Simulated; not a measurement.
A series of calculations on C$_{3}$H$_{5}$NSe

**1. Relaxation**

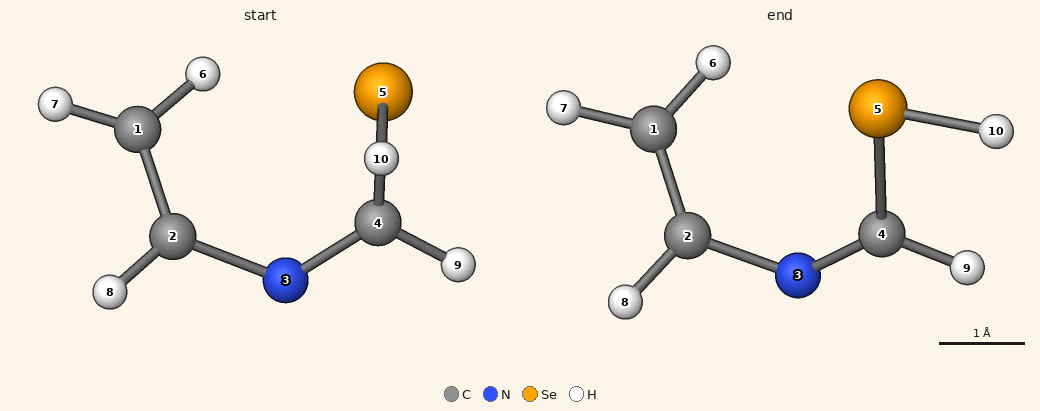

The structure of C3H5NSe before (left) and after (right) a relaxation, at one scale.

A ball-and-stick model, seen at a tilt.

The run was meant to prepare an end point of a later path (hydrogen shift) calculation, from a guessed geometry; whether the relaxed structure still is that end point isn't judged here.

Level of theory: RKS BLYP-D4/def2-SVP.

Input file:
```yaml
crystal:
  periodic: [false, false, false]
  atoms:
    - { symbol: C, position_ang: [0.4028, -1.3076, 0.9588] }
    - { symbol: C, position_ang: [-0.4436, -1.1012, -0.1104] }
    - { symbol: "N", position_ang: [-1.2054, 0.1159, -0.3483] }
    - { symbol: C, position_ang: [-0.6202, 1.3344, -0.3102] }
    - { symbol: Se, position_ang: [1.1866, 1.717, -0.1543] }
    - { symbol: H, position_ang: [0.4993, -0.4543, 1.6677] }
    - { symbol: H, position_ang: [0.8691, -2.212, 1.1174] }
    - { symbol: H, position_ang: [-0.6036, -1.934, -0.7511] }
    - { symbol: H, position_ang: [-1.3634, 2.1703, -0.431] }
    - { symbol: H, position_ang: [1.3614, 1.6203, -1.6358] }
basis:
  gaussian: { orbitals: def2-SVP }
hamiltonian:
  xc: blyp
  dispersion: d4
relax:
  f_tol: 0.02
  max_steps: 50
output:
  orbitals: {}
```

Launched with:
```bash
dft run input.yaml --threads 2 --pin off --max-ram 3072MiB --backend cpu --events-out ev --progress --plain --runs-dir out
```

Q: Describe what moved and what it gained.

A: H10 moves most after the best rigid fit: 1.23 Å. By element the largest moves are H 1.23 Å, Se 0.61 Å, C 0.31 Å, N 0.11 Å. Near-neighbour distances that change, for instance: C4–Se5 1.853 → 1.971 Å, N3–C4 1.352 → 1.273 Å, C1–H7 1.030 → 1.099 Å, C2–N3 1.455 → 1.397 Å. Bond angles that change, for instance: N3–C4–H9 112.4° → 120.2°, Se5–C4–H9 120.0° → 113.4°, C2–C1–H6 115.6° → 121.9°. Among other motions, groups turn about C4–Se5 by about 80°. The energy falls by 0.957 eV in 13 geometry steps. Largest force component: 4.1 eV/Å at the start, 0.012 eV/Å at the end. Cost: 17 s on 2 threads of Intel(R) Xeon(R) 6975P-C (Granite Rapids), with other jobs on the host, peak memory 0.17 GiB.

**2. Relaxation**

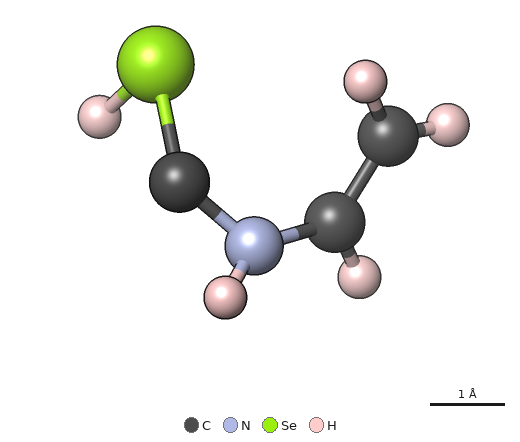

C₃H₅NSe, before the relaxation. A ball-and-stick model, seen from a free direction.

The run was meant to prepare an end point of a later path (hydrogen shift) calculation, from a guessed geometry; whether the relaxed structure still is that end point isn't judged here.

All numbers below come from an electronic-structure code, RKS BLYP-D4/def2-SVP.

Input file:
```yaml
crystal:
  periodic: [false, false, false]
  atoms:
    - { symbol: C, position_ang: [0.4028, -1.3076, 0.9588] }
    - { symbol: C, position_ang: [-0.4436, -1.1012, -0.1104] }
    - { symbol: "N", position_ang: [-1.2054, 0.1159, -0.3483] }
    - { symbol: C, position_ang: [-0.6202, 1.3344, -0.3102] }
    - { symbol: Se, position_ang: [1.1866, 1.717, -0.1543] }
    - { symbol: H, position_ang: [0.4993, -0.4543, 1.6677] }
    - { symbol: H, position_ang: [0.8691, -2.212, 1.1174] }
    - { symbol: H, position_ang: [-0.6036, -1.934, -0.7511] }
    - { symbol: H, position_ang: [-2.14482, 0.5149, -0.54801] }
    - { symbol: H, position_ang: [1.3614, 1.6203, -1.6358] }
basis:
  gaussian: { orbitals: def2-SVP }
hamiltonian:
  xc: blyp
  dispersion: d4
relax:
  f_tol: 0.02
  max_steps: 50
```

Command:
```bash
dft run input.yaml --threads 2 --pin off --max-ram 3072MiB --backend cpu --events-out ev --progress --plain --runs-dir out
```

### What does the optimiser find from here?

After 18 accepted moves (19 points after the start) the energy has fallen by 2.144 eV. Largest force component: 4 eV/Å at the start, 0.012 eV/Å at the end. The line search rejected the trial step at point 13 of the run, counted from 0. The atom that moves furthest after the best rigid fit is H10 (1.45 Å). By element the largest moves are H 1.45 Å, C 0.63 Å, N 0.29 Å, Se 0.22 Å. Some distances before and after: C1–H7 1.030 → 1.099 Å, C4–Se5 1.853 → 1.913 Å, C2–H8 1.063 → 1.103 Å, C2–N3 1.455 → 1.425 Å. Among the angles between lasting bonds that change: C2–N3–H9 145.6° → 110.9°, C4–N3–H9 92.9° → 111.2°, C2–N3–C4 121.5° → 137.9°. Among other motions, groups turn about C4–Se5 by about 95°, C2–N3 by about 45°. The run took 24 s on 2 threads of Intel(R) Xeon(R) 6975P-C (Granite Rapids) (shared host), peak memory 0.17 GiB.

Final geometry:

```xyz
10

C     0.4627   -1.3619    0.8585
C    -0.6753   -1.1116    0.1770
N    -1.0361    0.0435   -0.5750
C    -0.4848    1.2264   -0.9184
Se    1.2819    1.5396   -0.2546
H     1.3114   -0.6736    0.9356
H     0.5548   -2.3245    1.3806
H    -1.4772   -1.8684    0.1613
H    -1.9810   -0.0548   -0.9679
H     1.3453    2.8787   -0.9111
```

After the run, drawn alike:

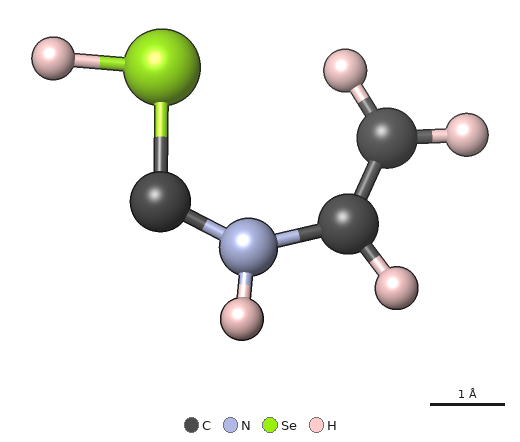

**3. Path**

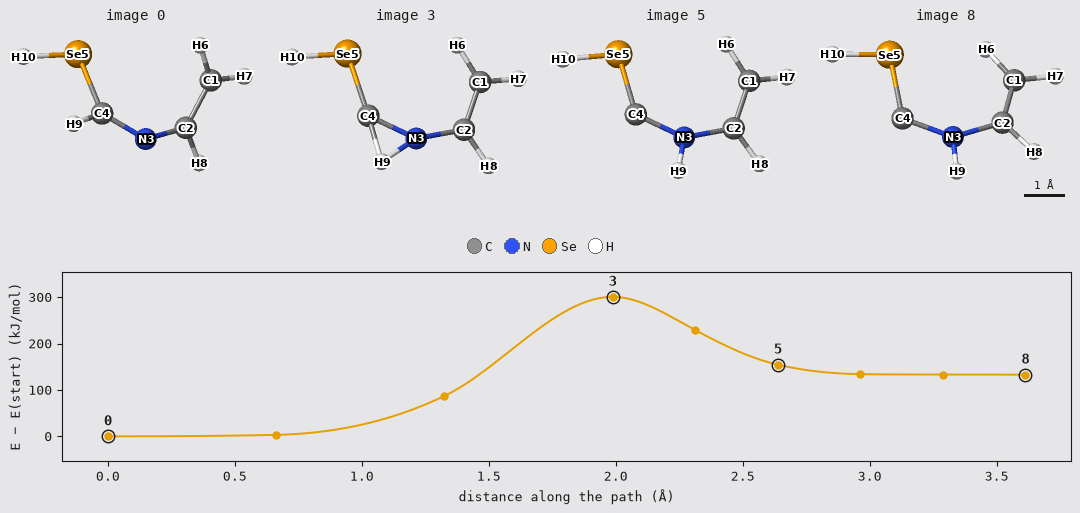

A search for the minimum-energy path of C₃H₅NSe by the nudged elastic band. Images are numbered from 0 (start) to 8 (end). Style: ball-and-stick. Shown at a tilt.

The calculation used an electronic-structure code, RKS BLYP-D4/def2-SVP. Run with 7 movable images; climbing image; force threshold 0.05 eV/Å; iteration limit 60; starting path through a guess of the saddle point.

> Describe the mechanism and the energy profile.

A hydrogen atom shifts from one atom to another. Breaking: C4–H9 (1.11 → 1.33 at the top → 1.97 Å). Forming: N3–H9 (2.06 → 1.23 at the top → 1.03 Å). The highest point, image 3, lies 300.7 kJ/mol above the start and 167.7 kJ/mol above the end; the end is at +133.0 kJ/mol relative to the start. The band converged in 25 iterations. The largest component of the band force went from 9.7 to 0.027 eV/Å. The climbing image converged on the top of the path. Its vibrational analysis gives 2 imaginary modes over 30i cm⁻¹, so it isn't confirmed as a transition state.
